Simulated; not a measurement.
H₁₂N₄Ni···C₂H₆OS···NH₃ (charge +2)

| atom | x (Å) | y (Å) | z (Å) |
| --- | --- | --- | --- |
| Ni | -0.6748 | -0.3743 | -1.4973 |
| O | 0.7113 | -0.1456 | 1.8264 |
| S | 1.3215 | -0.4761 | 3.2218 |
| C | -0.0930 | -0.5684 | 4.3363 |
| C | 2.0412 | 1.0752 | 3.7947 |
| H | 0.2783 | -0.7185 | 5.3614 |
| H | -0.6825 | 0.3573 | 4.2596 |
| H | -0.6861 | -1.4414 | 4.0306 |
| H | 1.2805 | 1.8694 | 3.7613 |
| H | 2.8825 | 1.3059 | 3.1265 |
| H | 2.4180 | 0.9301 | 4.8187 |
| N | 0.5066 | 1.0493 | -3.3760 |
| H | 1.5136 | 0.8730 | -3.4538 |
| H | 0.4585 | 2.0679 | -3.2704 |
| H | 0.1696 | 0.8997 | -4.3329 |
| N | 0.9236 | -1.0854 | -0.6859 |
| H | 1.7794 | -0.6956 | -1.0969 |
| H | 1.0309 | -2.1030 | -0.7431 |
| H | 0.9609 | -0.8517 | 0.3464 |
| N | -2.4071 | 0.2687 | -2.1336 |
| H | -3.1540 | 0.1422 | -1.4392 |
| H | -2.7739 | -0.1632 | -2.9885 |
| H | -2.3865 | 1.2735 | -2.3417 |
| N | -0.6451 | 1.0453 | -0.1854 |
| H | -1.5431 | 1.4915 | 0.0242 |
| H | -0.0268 | 1.8062 | -0.4889 |
| H | -0.2592 | 0.7220 | 0.7367 |
| N | -0.7337 | -1.8955 | -2.7125 |
| H | -1.2232 | -1.7266 | -3.5978 |
| H | -1.1882 | -2.7227 | -2.3043 |
| H | 0.2008 | -2.2092 | -2.9966 |

Geometry: r2SCAN-D4/def2-SVP.

Method: RKS PBE0-D4/def2-TZVP.

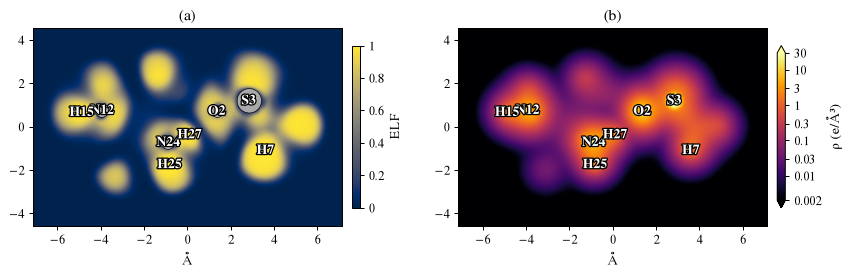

Figure 1. (a) ELF; (b) electron density on the plane of atoms H25, N24 and H27. Grey discs cover the atomic cores in the ELF map.

> Read the bonding off the picture.

- The section cuts through O, S, H and N sites.
- S–O (1.56 Å): ρ at the midpoint is about 1.8 e/Å³; the ELF peaks at about 0.80 between the atoms, as expected for a short, strongly polar bond.
- N–H (1.02 Å): the density is about 2.9 e/Å³ at the midpoint; the ELF climbs to about 1 towards the hydrogen, as it does in any bond to H; an ordinary covalent bond to hydrogen.
- The ELF also peaks beside O2 and S3, away from the bonds: lone-pair regions.

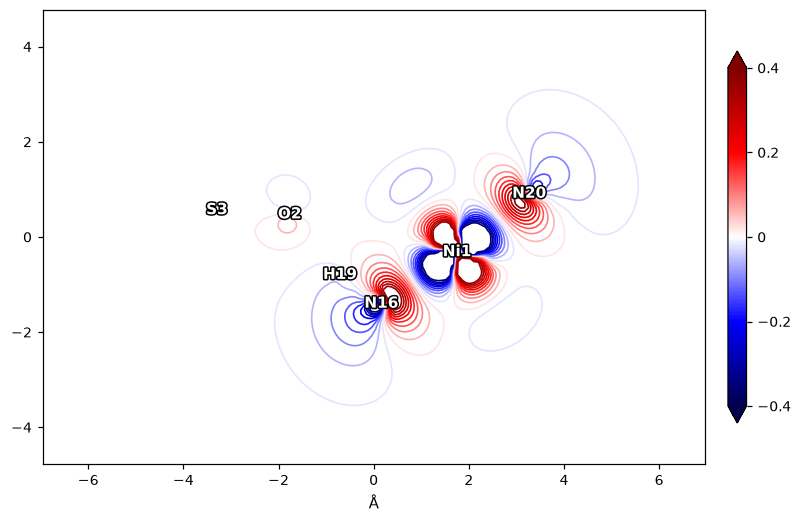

Figure 2. One frontier orbital on the plane of atoms Ni1, N16 and H19 (values in Å⁻³ᐟ²; the overall sign is arbitrary).

> Which orbital is it: HOMO or LUMO?

The LUMO, at −8.68 eV. It lies mainly on Ni1 (about 65 %), N16 (about 5 %) and N24 (about 5 %).

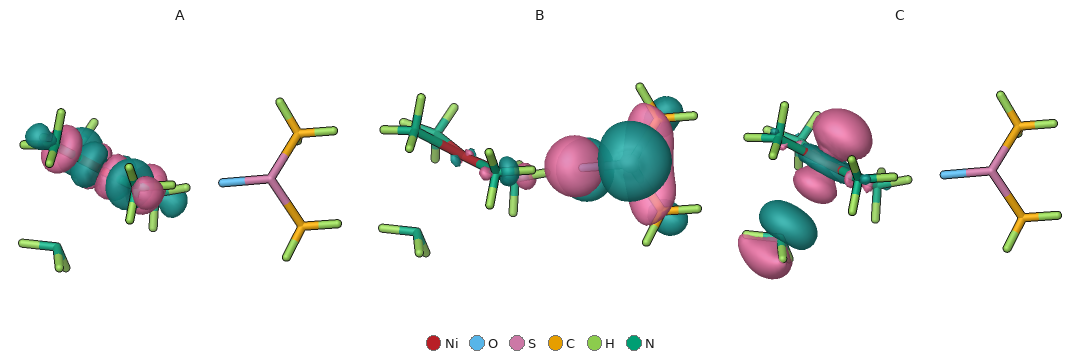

Figure 3. Three frontier orbitals at ±0.1 Å⁻³ᐟ² (teal and pink are the two phases), in no order.

> Order the three orbitals by energy and name them.

C is the HOMO−1 (−13.76 eV). Its weight (Hirshfeld) is mainly on Ni1 (about 70 %) and N12 (about 20 %). B is the HOMO (−13.45 eV). It lies mainly on O2 (about 40 %), S3 (about 40 %), C5 (about 5 %) and C4 (about 5 %). A is the LUMO (−8.68 eV). It lies mainly on Ni1 (about 65 %), N16 (about 5 %) and N24 (about 5 %).

> What is the HOMO–LUMO gap?

4.77 eV between the orbital energies.

Run time: the PBE0-D4/def2-TZVP single point behind this (31 atoms in its input) took 2.8 s of wall time on one NVIDIA H100 GPU, with 2 threads of AMD EPYC 7R13. Command: `dft run in.yaml --threads 2 --pin off --events-out ev --progress --plain --max-ram 22528MiB --backend cuda --devices 0, --max-vram 18GiB`. The host and GPU were shared, and the program was a development build.
